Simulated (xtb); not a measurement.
# Run report: GeSiH$_{5}$ClO, frequency calculation

GeSiH$_{5}$ClO, SMILES [SiH3][O][GeH2][Cl], computed with GFN2-xTB (xtb 6.7.1).

The geometry was optimised with GFN2-xTB.

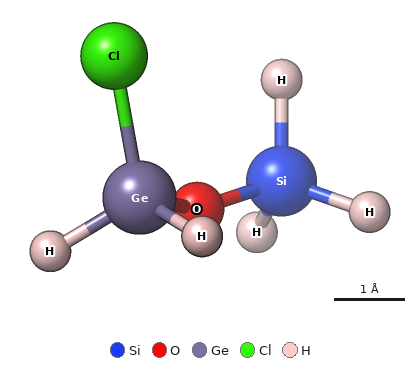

Figure 1. The input geometry (ball-and-stick view, seen at a tilt). Sticks mark near contacts. Bond lengths as drawn: Cl–Ge 2.08 Å, Ge–H 1.50 to 1.51 Å, Ge–O 1.73 Å, H–Si 1.46 Å and O–Si 1.63 Å.

Results in brief

```json
{"quantity": "outcome", "value": "converged"}
{"quantity": "electrons treated", "value": "26"}
{"quantity": "total energy", "value": "−14.951814 hartree"}
{"quantity": "dispersion energy", "value": "−0.006165 hartree"}
{"quantity": "basis functions", "value": "39"}
{"quantity": "HOMO", "value": "−11.42 eV"}
{"quantity": "LUMO", "value": "−5.22 eV"}
{"quantity": "zero-point energy", "value": "0.042761 hartree"}
{"quantity": "dipole moment", "value": "1.12 D"}
{"quantity": "wavenumbers, lowest and highest", "value": "28 and 2284 cm⁻¹"}
{"quantity": "hardware", "value": "1 thread of Intel Xeon @ 2.50GHz (Skylake/Cascade Lake), 189 GiB of memory available, shared host"}
{"quantity": "wall time", "value": "1.1 s"}
{"quantity": "peak memory", "value": "0.072 GiB"}
```

The input (struc.xyz)
```
9

Si     0.04956     1.62334     0.17463
O     -0.46032     0.10047    -0.10293
Ge    -0.15006    -1.58636    -0.28876
Cl     0.95417    -2.21754     1.35995
H      0.80506     1.65290     1.42731
H      0.89608     2.03080    -0.94800
H     -1.20492     2.36508     0.24718
H     -1.52530    -2.19641    -0.30517
H      0.63574    -1.77228    -1.56422
```

File input.inp
```
$hess
   sccacc=0.005
$end
```

Launched with:
```bash
xtb struc.xyz --hess --input input.inp > xtb.out 2> xtb.err
```

Log
```
* xtb version 6.7.1
   ID    Z sym.   atoms
    1   14 Si     1
    2    8 O      2
    3   32 Ge     3
    4   17 Cl     4
    5    1 H      5-9

           -------------------------------------------------
          |                Calculation Setup                |
           -------------------------------------------------

          program call               : xtb struc.xyz --hess --input input.inp
          coordinate file            : struc.xyz
          omp threads                :                     1

           -------------------------------------------------
          |                 G F N 2 - x T B                 |
           -------------------------------------------------

      * Hamiltonian:
        H0-scaling (s, p, d)           1.850000    2.230000    2.230000
        zeta-weighting                 0.500000
      * Dispersion:
        s8                             2.700000
        a1                             0.520000
        a2                             5.000000
        s9                             5.000000
      * Repulsion:
        kExp                           1.500000    1.000000
        rExp                           1.000000
      * Coulomb:
        alpha                          2.000000
        third order                    shell-resolved
        anisotropic                    true
        a3                             3.000000
        a5                             4.000000
        cn-shift                       1.200000
        cn-exp                         4.000000
        max-rad                        5.000000

          ...................................................
          :                      SETUP                      :
          :.................................................:
          :  # basis functions                  39          :
          :  # atomic orbitals                  36          :
          :  # shells                           16          :
          :  # electrons                        26          :
          :  max. iterations                   250          :
          :  Hamiltonian                  GFN2-xTB          :
          :  restarted?                      false          :
          :  GBSA solvation                  false          :
          :  PC potential                    false          :
          :  electronic temp.          300.0000000     K    :
          :  accuracy                    1.0000000          :
          :  -> integral cutoff          0.2500000E+02      :
          :  -> integral neglect         0.1000000E-07      :
          :  -> SCF convergence          0.1000000E-05 Eh   :
          :  -> wf. convergence          0.1000000E-03 e    :
          :  Broyden damping             0.4000000          :
          :  net charge                          0          :
          :  unpaired electrons                  0          :
          ...................................................

 iter      E             dE          RMSdq      gap      omega  full diag
   1    -14.8181928 -0.148182E+02  0.103E+01    6.17       0.0  T
   2    -14.8611642 -0.429714E-01  0.876E+00    5.55       1.0  T
   3    -15.0016056 -0.140441E+00  0.496E+00    6.10       1.0  T
   4    -15.0116781 -0.100725E-01  0.132E+00    6.11       1.0  T
   5    -15.0119966 -0.318514E-03  0.133E+00    6.17       1.0  T
   6    -15.0133770 -0.138041E-02  0.410E-01    6.15       1.0  T
   7    -15.0136311 -0.254047E-03  0.167E-01    6.22       1.0  T
   8    -15.0136829 -0.517805E-04  0.972E-02    6.21       1.0  T
   9    -15.0137050 -0.221202E-04  0.375E-02    6.19       1.0  T
  10    -15.0137047  0.286582E-06  0.410E-02    6.19       1.0  T
  11    -15.0137092 -0.449951E-05  0.947E-03    6.20       3.5  T
  12    -15.0137093 -0.695506E-07  0.654E-03    6.20       5.1  T
  13    -15.0137093 -0.569715E-07  0.395E-03    6.20       8.4  T
  14    -15.0137094 -0.432828E-07  0.566E-04    6.20      58.9  T
  15    -15.0137094 -0.776419E-09  0.253E-04    6.20     131.6  T

   *** convergence criteria satisfied after 15 iterations ***

         #    Occupation            Energy/Eh            Energy/eV
      -------------------------------------------------------------
         1        2.0000           -1.0565167             -28.7493
       ...           ...                  ...                  ...
         7        2.0000           -0.4963244             -13.5057
         8        2.0000           -0.4601161             -12.5204
         9        2.0000           -0.4588911             -12.4871
        10        2.0000           -0.4446124             -12.0985
        11        2.0000           -0.4372191             -11.8973
        12        2.0000           -0.4206925             -11.4476
        13        2.0000           -0.4195881             -11.4176 (HOMO)
        14                         -0.1918276              -5.2199 (LUMO)
        15                         -0.1733545              -4.7172
        16                         -0.1705410              -4.6407
        17                         -0.1458634              -3.9691
        18                         -0.1291165              -3.5134
       ...                                ...                  ...
        36                          1.1430045              31.1027
      -------------------------------------------------------------
                  HL-Gap            0.2277605 Eh            6.1977 eV
             Fermi-level           -0.3057079 Eh           -8.3187 eV

 SCC (total)                   0 d,  0 h,  0 min,  0.019 sec
 SCC setup                      ...        0 min,  0.000 sec (  0.803%)
 Dispersion                     ...        0 min,  0.000 sec (  0.367%)
 classical contributions        ...        0 min,  0.000 sec (  0.129%)
 integral evaluation            ...        0 min,  0.003 sec ( 13.874%)
 iterations                     ...        0 min,  0.011 sec ( 57.056%)
 molecular gradient             ...        0 min,  0.005 sec ( 26.439%)
 printout                       ...        0 min,  0.000 sec (  1.166%)

         :::::::::::::::::::::::::::::::::::::::::::::::::::::
         ::                     SUMMARY                     ::
         :::::::::::::::::::::::::::::::::::::::::::::::::::::
         :: total energy             -14.951814432070 Eh    ::
         :: gradient norm              0.000132281313 Eh/a0 ::
         :: HOMO-LUMO gap              6.197678482020 eV    ::
         ::.................................................::
         :: SCC energy               -15.013702141639 Eh    ::
         :: -> isotropic ES            0.032713133427 Eh    ::
         :: -> anisotropic ES         -0.001152053386 Eh    ::
         :: -> anisotropic XC         -0.000812975629 Eh    ::
         :: -> dispersion             -0.006165152652 Eh    ::
         :: repulsion energy           0.061887709569 Eh    ::
         :: add. restraining           0.000000000000 Eh    ::
         :: total charge              -0.000000000000 e     ::
         :::::::::::::::::::::::::::::::::::::::::::::::::::::

           -------------------------------------------------
          |                Numerical Hessian                |
           -------------------------------------------------
step length          :   0.00500
SCC accuracy         :   0.00500
Hessian scale factor :   1.00000
frozen atoms in %    :   0.00000    0
RMS gradient         :   0.00013
estimated CPU  time      0.02 min

writing file <hessian>.

 projected vibrational frequencies (cm⁻¹)
eigval :       -0.00    -0.00    -0.00    -0.00     0.00     0.00
eigval :       27.85    55.93    73.01   189.13   378.25   402.46
eigval :      466.94   592.58   612.85   626.44   673.75   753.95
eigval :      779.23   781.86   819.37   941.88  1886.07  1940.87
eigval :     2232.58  2250.39  2284.46
           -------------------------------------------------
          |                Property Printout                |
           -------------------------------------------------

    * Orbital Energies and Occupations

         #    Occupation            Energy/Eh            Energy/eV
      -------------------------------------------------------------
         1        2.0000           -1.0565169             -28.7493
         2        2.0000           -0.7560815             -20.5740
         3        2.0000           -0.6799590             -18.5026
         4        2.0000           -0.6024784             -16.3943
         5        2.0000           -0.4999265             -13.6037
         6        2.0000           -0.4982911             -13.5592
         7        2.0000           -0.4963248             -13.5057
         8        2.0000           -0.4601162             -12.5204
         9        2.0000           -0.4588914             -12.4871
        10        2.0000           -0.4446127             -12.0985
        11        2.0000           -0.4372192             -11.8973
        12        2.0000           -0.4206927             -11.4476
        13        2.0000           -0.4195884             -11.4176 (HOMO)
        14                         -0.1918285              -5.2199 (LUMO)
        15                         -0.1733550              -4.7172
        16                         -0.1705414              -4.6407
        17                         -0.1458639              -3.9692
        18                         -0.1291165              -3.5134
        19                         -0.0885164              -2.4087
        20                         -0.0519298              -1.4131
        21                         -0.0243137              -0.6616
        22                         -0.0149346              -0.4064
        23                          0.0131817               0.3587
        24                          0.0135401               0.3684
       ...                                ...                  ...
        36                          1.1430044              31.1027
      -------------------------------------------------------------
                  HL-Gap            0.2277599 Eh            6.1977 eV
             Fermi-level           -0.3057084 Eh           -8.3187 eV

     #   Z          covCN         q      C6AA      α(0)
     1  14 Si       3.587     0.523    97.738    19.000
     2   8 O        1.551    -0.443    21.779     6.296
     3  32 Ge       3.533     0.281   167.566    23.322
     4  17 Cl       0.818    -0.125   102.958    15.522
     5   1 H        0.918    -0.085     5.073     3.523
     6   1 H        0.918    -0.088     5.174     3.558
     7   1 H        0.919    -0.080     4.912     3.466
     8   1 H        0.937     0.013     2.837     2.633
     9   1 H        0.936     0.005     2.972     2.695

 Mol. C6AA /au·bohr⁶  :       2253.744894
 Mol. C8AA /au·bohr⁸  :     107364.493429
 Mol. α(0) /au        :         80.015729

Wiberg/Mayer (AO) data.
largest (>0.10) Wiberg bond orders for each atom

 ---------------------------------------------------------------------------
     #   Z sym  total        # sym  WBO       # sym  WBO       # sym  WBO
 ---------------------------------------------------------------------------
     1  14 Si   3.779 --     2 O    1.031     5 H    0.895     6 H    0.895
                             7 H    0.893
     2   8 O    2.341 --     3 Ge   1.092     1 Si   1.031
     3  32 Ge   3.936 --     4 Cl   1.217     2 O    1.092     8 H    0.797
                             9 H    0.793
     4  17 Cl   1.405 --     3 Ge   1.217
     5   1 H    0.993 --     1 Si   0.895
     6   1 H    0.992 --     1 Si   0.895
     7   1 H    0.994 --     1 Si   0.893
     8   1 H    1.000 --     3 Ge   0.797
     9   1 H    1.000 --     3 Ge   0.793
 ---------------------------------------------------------------------------

Topologies differ in total number of bonds
Writing topology from bond orders to xtbtopo.mol

molecular dipole:
                 x           y           z       tot (Debye)
 q only:        0.000       0.167      -0.347
   full:       -0.073       0.036      -0.432       1.117
molecular quadrupole (traceless):
                xx          xy          yy          xz          yz          zz
Molecule has no symmetry elements
It seems to be the C1 point group
 q only:       -1.568       2.070       3.305      -0.880       3.231      -1.736
  q+dip:        0.943       2.371      -1.374      -1.694       3.282       0.431
   full:       -0.698       2.665       1.701      -1.731       3.830      -1.003

           -------------------------------------------------
          |               Frequency Printout                |
           -------------------------------------------------
 projected vibrational frequencies (cm⁻¹)
eigval :       -0.00    -0.00    -0.00    -0.00     0.00     0.00
eigval :       27.85    55.93    73.01   189.13   378.25   402.46
eigval :      466.94   592.58   612.85   626.44   673.75   753.95
eigval :      779.23   781.86   819.37   941.88  1886.07  1940.87
eigval :     2232.58  2250.39  2284.46
 reduced masses (amu)
   1: 46.41   2: 40.38   3: 47.08   4: 55.55   5: 27.82   6: 31.45   7:  6.56   8: 24.09
   9: 20.49  10: 29.93  11: 43.27  12: 39.94  13:  7.69  14:  1.96  15:  3.56  16:  3.77
  17:  4.01  18:  2.48  19:  2.44  20:  2.42  21:  3.99  22: 16.98  23:  1.63  24:  2.17
  25:  2.13  26:  1.69  27:  1.72
 IR intensities (km·mol⁻¹)
   1:  0.10   2:  0.13   3:  0.15   4:  0.02   5:  0.08   6:  0.14   7:  0.68   8:  1.70
   9:  3.81  10: 14.06  11: 23.43  12: 56.70  13: 64.05  14:  7.25  15: 51.94  16: 58.70
  17:523.77  18:170.05  19:339.65  20:254.15  21:331.85  22:323.31  23:171.56  24:374.40
  25:367.61  26:199.52  27:237.50
 Raman intensities (Ä⁴*amu⁻¹)
   1:  0.00   2:  0.00   3:  0.00   4:  0.00   5:  0.00   6:  0.00   7:  0.00   8:  0.00
   9:  0.00  10:  0.00  11:  0.00  12:  0.00  13:  0.00  14:  0.00  15:  0.00  16:  0.00
  17:  0.00  18:  0.00  19:  0.00  20:  0.00  21:  0.00  22:  0.00  23:  0.00  24:  0.00
  25:  0.00  26:  0.00  27:  0.00
 output can be read by thermo (or use thermo option).
 writing <g98.out> molden fake output.
 recommended (thermochemical) frequency scaling factor: 1.0
           -------------------------------------------------
          |             Thermodynamic Functions             |
           -------------------------------------------------

c1  symmetry found (for desy threshold:  0.10E+00) used in thermo

          ...................................................
          :                      SETUP                      :
          :.................................................:
          :  # frequencies                          21      :
          :  # imaginary freq.                       0      :
          :  linear?                             false      :
          :  only rotor calc.                    false      :
          :  symmetry                               c1      :
          :  rotational number                       1      :
          :  scaling factor                  1.0000000      :
          :  rotor cutoff                   50.0000000 cm⁻¹ :
          :  imag. cutoff                  -20.0000000 cm⁻¹ :
          :.................................................:

    mode    ω/cm⁻¹     T·S(HO)/kcal·mol⁻¹    T·S(FR)/kcal·mol⁻¹   T·S(vib)
   ------------------------------------------------------------------------
       1     27.85    -1.78201 (  8.78%)    -1.22928 ( 91.22%)    -1.27782
       2     55.93    -1.37025 ( 61.03%)    -1.02303 ( 38.97%)    -1.23492
       3     73.01    -1.21363 ( 81.97%)    -0.94417 ( 18.03%)    -1.16504
       4    189.13    -0.66675 ( 99.51%)    -0.66233 (  0.49%)    -0.66673
   ------------------------------------------------------------------------

   temp. (K)  partition function   enthalpy   heat capacity  entropy
                                   cal/mol     cal/K/mol   cal/K/mol   J/K/mol
 298.15  VIB   399.                 3092.030     17.736     19.966
         ROT  0.293E+06              888.752      2.981     27.998
         INT  0.117E+09             3980.782     20.717     47.963
         TR   0.191E+28             1481.254      4.968     41.048
         TOT                        5462.0363    25.6854    89.0113   372.4232

       T/K    H(0)-H(T)+PV         H(T)/Eh          T*S/Eh         G(T)/Eh
   ------------------------------------------------------------------------
    298.15    0.870431E-02    0.514652E-01    0.422921E-01    0.917306E-02
   ------------------------------------------------------------------------

         :::::::::::::::::::::::::::::::::::::::::::::::::::::
         ::                  THERMODYNAMIC                  ::
         :::::::::::::::::::::::::::::::::::::::::::::::::::::
         :: total free energy         -14.942641370986 Eh   ::
         ::.................................................::
         :: total energy              -14.951814432160 Eh   ::
         :: zero point energy           0.042760879670 Eh   ::
         :: G(RRHO) w/o ZPVE           -0.033587818496 Eh   ::
         :: G(RRHO) contrib.            0.009173061174 Eh   ::
         :::::::::::::::::::::::::::::::::::::::::::::::::::::

           -------------------------------------------------
          | TOTAL ENERGY              -14.951814432160 Eh   |
          | TOTAL ENTHALPY            -14.900349243560 Eh   |
          | TOTAL FREE ENERGY         -14.942641370986 Eh   |
          | GRADIENT NORM               0.000132262826 Eh/α |
          | HOMO-LUMO GAP               6.197661923195 eV   |
           -------------------------------------------------

------------------------------------------------------------------------
------------------------------------------------------------------------
 total:
 *  cpu-time:     0 d,  0 h,  0 min,  1.026 sec
 * ratio c/w:     0.991 speedup
 SCF:
 *  cpu-time:     0 d,  0 h,  0 min,  0.019 sec
 * ratio c/w:     0.977 speedup
 analytical hessian:
 *  cpu-time:     0 d,  0 h,  0 min,  0.990 sec
 * ratio c/w:     0.991 speedup
```

File vibspectrum
```
$vibrational spectrum
#  mode     symmetry     wave number   IR intensity    selection rules
#                         cm**(-1)      (km*mol⁻¹)        IR
     1                      -0.00         0.00000          -
     2                      -0.00         0.00000          -
     3                      -0.00         0.00000          -
     4                      -0.00         0.00000          -
     5                       0.00         0.00000          -
     6                       0.00         0.00000          -
     7        a             27.85         0.67949         YES
     8        a             55.93         1.69732         YES
     9        a             73.01         3.80870         YES
    10        a            189.13        14.05851         YES
    11        a            378.25        23.42679         YES
    12        a            402.46        56.69892         YES
    13        a            466.94        64.04851         YES
    14        a            592.58         7.24586         YES
    15        a            612.85        51.94105         YES
    16        a            626.44        58.69545         YES
    17        a            673.75       523.76728         YES
    18        a            753.95       170.04713         YES
    19        a            779.23       339.65098         YES
    20        a            781.86       254.15294         YES
    21        a            819.37       331.84528         YES
    22        a            941.88       323.31146         YES
    23        a           1886.07       171.56366         YES
    24        a           1940.87       374.39697         YES
    25        a           2232.58       367.60822         YES
    26        a           2250.39       199.51672         YES
    27        a           2284.46       237.49887         YES
$end
```

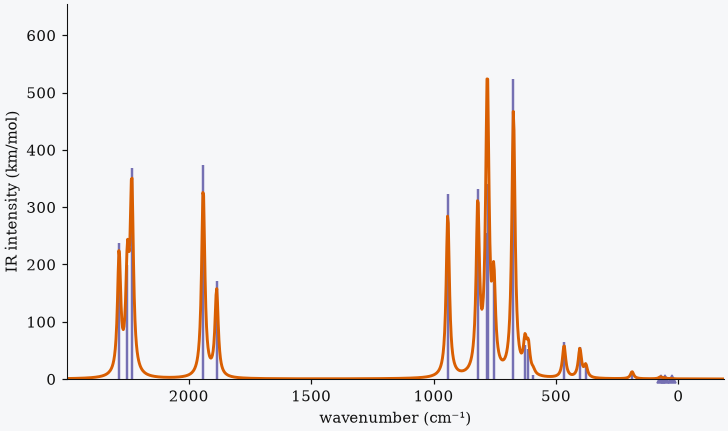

Figure 2. Harmonic infrared spectrum, unscaled: sticks (degenerate modes added up, dark ones marked on the axis) with a Lorentzian envelope of 16 cm⁻¹ full width, scaled to the tallest stick. 21 modes from 28 to 2284 cm⁻¹, none imaginary. The strongest line is at 674 cm⁻¹ (524 km/mol).
